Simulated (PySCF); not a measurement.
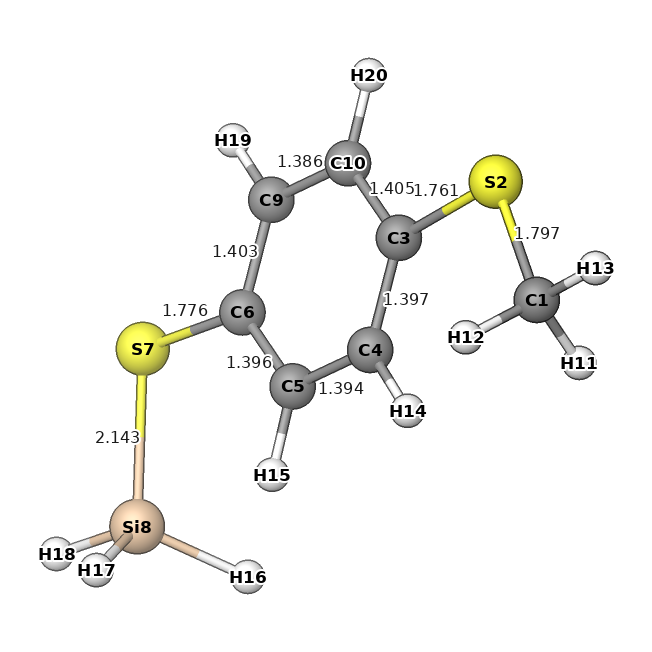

The numbers beside the sticks are distances in Å. Sticks don't show bond order. Computed geometry: PBE0-D3(BJ)/def2-SVP optimisation. No frequency run is at hand to confirm it as a minimum.

**Which of the marked bonds are single, double, triple or aromatic?**

C1–S2 single; S2–C3 single; C3–C4 aromatic; C3–C10 aromatic; C4–C5 aromatic; C5–C6 aromatic; C6–S7 single; C6–C9 aromatic; S7–Si8 single; C9–C10 aromatic.

**Give the structure as SMILES.**

CSc1ccc(S[SiH3])cc1

Cost: the PBE0-D3(BJ)/def2-SVP geometry optimisation behind this (20 atoms in its input) needed 2.5 min on one thread (processor not recorded).
